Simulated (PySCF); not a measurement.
**NMR shielding calculation of C7H14SSi**

The run: NMR shielding calculation of C7H14SSi. Method and program: GIAO PBE0/pcSseg-1 NMR shielding, non-relativistic, gas phase (PySCF 2.14.0).

The geometry comes from this level: PBE0-D3(BJ)/def2-SVP. It belongs to a series of runs on one base structure; here: constitutional isomer. Figures and captions count atoms from 1; the log counts them from 0 in places.

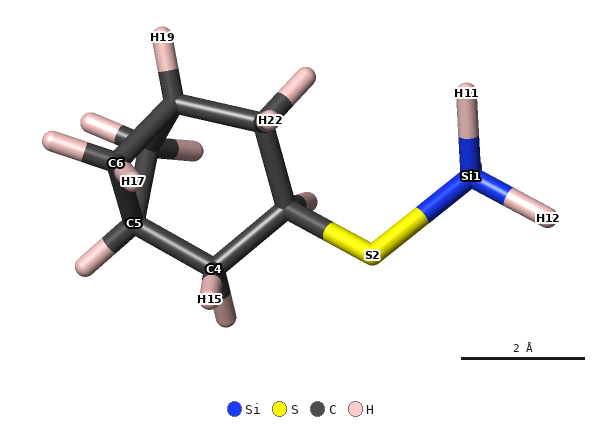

**Figure 1.** The input geometry (stick view, seen at a tilt; atoms are numbered from 1 in the order of the input).

Input file:
```
{"job": {"kind": "nmr", "xc": "PBE0", "basis": "pcSseg-1"}, "charge": 0, "multiplicity": 1}
Si     3.232055     0.398864     0.289676
S      1.787180    -1.168205     0.111503
C      0.293198    -0.204427    -0.356222
C     -0.771976    -1.179047    -0.876794
C     -2.158900    -0.534719    -0.811619
C     -2.530742    -0.277379     0.662320
C     -1.710759     1.022810     0.544603
C     -2.070110     1.003317    -0.961030
C     -0.229878     0.702716     0.763930
H      3.194809     1.274682    -0.923435
H      3.022907     1.264625     1.490716
H      4.556747    -0.275918     0.400820
H      0.593181     0.434118    -1.200974
H     -0.512024    -1.473534    -1.905628
H     -0.776892    -2.104636    -0.276020
H     -2.879489    -1.079051    -1.440444
H     -2.214050    -1.021385     1.411851
H     -3.605256    -0.073285     0.782654
H     -2.025341     1.890342     1.144813
H     -3.064807     1.439611    -1.133633
H     -1.364988     1.434366    -1.689217
H     -0.101698     0.211077     1.742255
H      0.371556     1.626481     0.794982
```

The first line tells a small driver script what to run in PySCF; the rest is the geometry in Å.

Hardware: 1 CPU thread, shared host.

Launched with:
```bash
OMP_NUM_THREADS=1 python <driver script> task.json out
```

What the program printed:
```
coarse grid: 19536 points
cycle   1  E = -962.0874131659  dE =  9.990e-01  |g| = 3.854e-01  |ddm| = 4.333e+00
cycle   2  E = -962.0750005370  dE =  1.241e-02  |g| = 4.616e-01  |ddm| = 9.254e-01
cycle   3  E = -962.1300688772  dE = -5.507e-02  |g| = 5.758e-02  |ddm| = 5.591e-01
cycle   4  E = -962.1306221883  dE = -5.533e-04  |g| = 2.897e-02  |ddm| = 1.067e-01
cycle   5  E = -962.1308142214  dE = -1.920e-04  |g| = 7.221e-03  |ddm| = 3.941e-02
cycle   6  E = -962.1308261894  dE = -1.197e-05  |g| = 1.891e-03  |ddm| = 9.187e-03
cycle   7  E = -962.1308270389  dE = -8.494e-07  |g| = 3.975e-04  |ddm| = 2.273e-03
final grid: 177336 points
cycle   8  E = -962.1905089557  dE = -6.148e-05  |g| = 9.907e-03  |ddm| = 5.524e-02
cycle   9  E = -962.1904822210  dE =  2.673e-05  |g| = 1.436e-02  |ddm| = 2.551e-02
cycle  10  E = -962.1905337290  dE = -5.151e-05  |g| = 9.767e-04  |ddm| = 1.644e-02
cycle  11  E = -962.1905339299  dE = -2.009e-07  |g| = 3.351e-04  |ddm| = 1.595e-03
cycle  12  E = -962.1905339574  dE = -2.747e-08  |g| = 7.647e-05  |ddm| = 4.061e-04
cycle  13  E = -962.1905339586  dE = -1.283e-09  |g| = 2.446e-05  |ddm| = 9.988e-05
cycle  14  E = -962.1905339588  dE = -1.410e-10  |g| = 3.357e-06  |ddm| = 2.245e-05
```

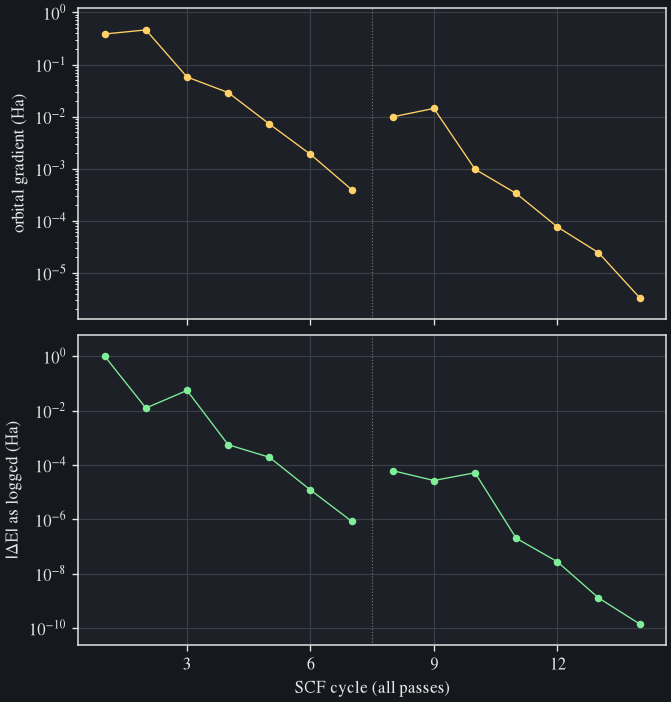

**Figure 2.** Convergence of the self-consistent field: orbital gradient and size of the energy change against the SCF cycle. The dotted line marks the change from a coarse to the final integration grid. The first 7 cycles use a coarse grid, the final grid takes over at cycle 8, and the field converges after 14 cycles in all.

```
converged SCF energy = -962.1905339588

GIAO shielding tensors (ppm)
atom      isotropic    diamagn.    paramagn.     s11        s22        s33       span
  0 Si     403.081     878.289    -475.208    351.284    391.078    466.880    115.596
  1 S      629.208    1057.420    -428.212    466.539    541.499    879.585    413.045
  2 C      144.562     249.025    -104.463    127.416    139.950    166.320     38.904
  3 C      142.858     243.118    -100.260    127.772    137.159    163.643     35.871
  4 C      148.322     250.203    -101.881    134.551    153.239    157.176     22.625
  5 C      142.959     252.239    -109.280    127.946    140.452    160.478     32.531
  6 C      148.396     245.834     -97.437    134.608    153.471    157.110     22.502
  7 C      156.291     250.180     -93.889    145.894    160.888    162.091     16.197
  8 C      141.564     245.734    -104.171    121.331    142.822    160.539     39.208
  9 H       26.685      28.366      -1.681     23.168     24.737     32.150      8.982
 10 H       26.590      28.237      -1.648     22.486     25.221     32.062      9.576
 11 H       26.724      27.100      -0.376     23.154     24.068     32.948      9.794
 12 H       28.293      32.983      -4.690     23.483     29.253     32.143      8.661
 13 H       29.025      29.855      -0.831     23.992     28.285     34.797     10.806
 14 H       29.642      29.786      -0.144     24.866     30.322     33.738      8.872
 15 H       29.118      31.152      -2.034     23.597     27.249     36.508     12.911
 16 H       30.184      30.268      -0.084     25.822     28.674     36.056     10.234
 17 H       29.161      31.534      -2.373     25.788     26.901     34.794      9.006
 18 H       29.164      31.054      -1.890     23.629     27.537     36.324     12.695
 19 H       29.502      31.293      -1.791     25.927     26.966     35.613      9.686
 20 H       29.656      30.496      -0.840     24.337     29.047     35.585     11.249
 21 H       29.636      30.924      -1.288     25.190     30.471     33.247      8.057
 22 H       29.075      31.942      -2.866     23.299     29.888     34.039     10.740
```

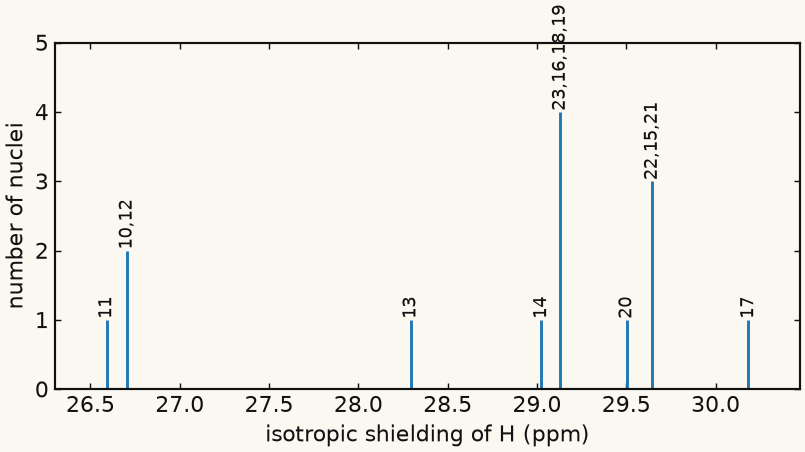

**Figure 3.** Isotropic shieldings of the hydrogen nuclei in this fixed geometry, labelled by atom number; shielding grows to the right, so chemical shift grows to the left. The least shielded is H11 (26.6 ppm), the most shielded H17 (30.2 ppm).

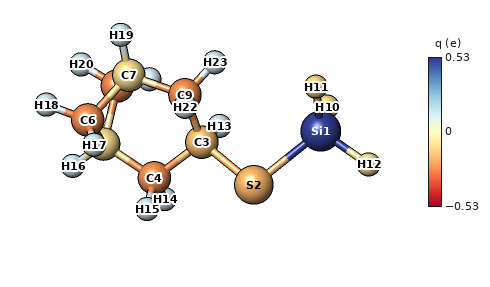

**Figure 4.** IAO charges, as the colour of each atom (ball-and-stick view, seen at a tilt; atoms are numbered from 1 in the order of the input). By element: Si +0.51, S −0.18, C −0.27 to −0.10 and H −0.12 to +0.14 e.

Summary:

- outcome: converged
- total energy: −962.190534 hartree
- HOMO: −6.85 eV
- LUMO: 0.32 eV
- dipole moment: 1.86 D
- isotropic shielding, Si: 403.1 ppm
- isotropic shielding, S: 629.2 ppm
- isotropic shielding, C: 141.6 to 156.3 ppm
- isotropic shielding, H: 26.6 to 30.2 ppm
- wall time: 1.8 min
- peak memory: 1.2 GiB

Hardware: one thread of Arm Neoverse N1. The machine was shared with other jobs.
